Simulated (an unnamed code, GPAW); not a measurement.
## Ga chain with a Ti atom bridging one bond: current against bias, fitted and tested on a withheld row

System: Ga chain with a Ti atom bridging one bond, 12 Ga and 1 Ti in the cell. Cell as run: a = 9.000, b = 9.000, c = 30.800 Å, angles 90.0, 90.0, 90.0°, 13 atoms.

Method: unnamed-code plane waves; relaxation of the junction with the lead ends held; PAW set soft_1; GPAW LCAO, PAW setups; Landauer transmission from Green's functions with principal layers (ASE), zero bias (GPAW 26.7.0). Settings shared by all rows: DZP basis, PBE, grid spacing 0.2 Å, smearing width 0.1 eV, energies (-2, 2, 0.025) eV, broadening 0.0001 eV, 1×1×3 SCF mesh, 15 k-points along the leads, period 7.65 Å, temperature 300 K. The run had no spin polarisation, so a magnetic state, which chains and small molecules with open shells often have, wasn't tested. The currents use the zero-bias T(E) throughout, which holds only while the bias is small against the distance to the nearest feature.

Current through one cell, from the zero-bias transmission. not self-consistent under bias; the bias window is split evenly.

Results; the value marked ? is withheld:

```
bias (V)  current (μA)
     0.1           7.9
     0.2          16.0
     0.5          36.4
       1          60.5
     1.5             ?
       2         116.9
```

Q: Fit the rows given and predict the current at bias = 1.5 V.

**Law.** With a transmission fixed at zero bias and a window split evenly, the current is odd in the bias: the first term is the conductance and the next ones follow the change of the transmission across the window. In symbols, I = c1 V + c3 V³ + c5 V⁵, with current in μA.

**Fit.** Least squares on 5 rows gives c1 = 78.686, c3 = -22.609 and c5 = 4.3875.

```csv
bias (V),computed,fit,computed − fit
0.1,7.9,7.85,0.05
0.2,16.0,15.56,0.44
0.5,36.4,36.65,-0.25
1,60.5,60.46,0.04
2,116.9,116.90,0.00
```

In this fit the linear term is a conductance of 1.02 G₀ (G₀ = 77.48 μS).

**Prediction.** At bias = 1.5 V the law predicts 75.04 μA. The computed value is 83.3 μA, 8.26 above the prediction (11.0 % of it). The row lies between fitted rows, so this is an interpolation. The miss is 36 times the rms residual of the fit, 0.23.

So the prediction fails: the law follows the fitted rows but not this one.

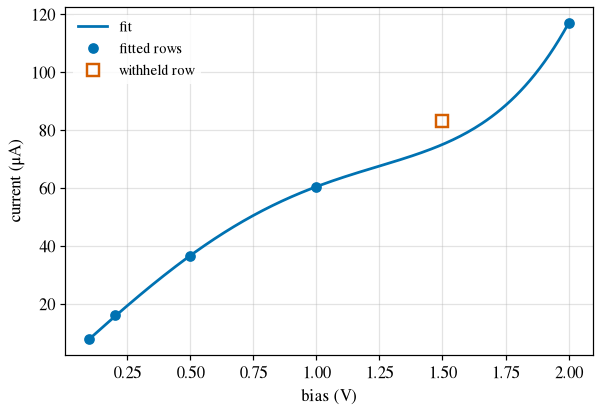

The rows, the fitted law and the withheld row.

Measured cost: 77 s on 1 thread of Intel Xeon Platinum 8488C (Sapphire Rapids), shared host (GPAW, transmission, PBE, LCAO, TiGa12, 13 atoms, k-mesh 1×1×3, basis dzp, transverse mesh 1×1).

[Logs are printed without paths, hosts, clocks, repeated set-up lines and the standing remarks that a program may print on its own settings, such as how far it seeks lower states.]

[Hosts, paths, dates, database ids (printed as entryN), source tags and the programs' standing remarks are cut or masked in the printed files.]
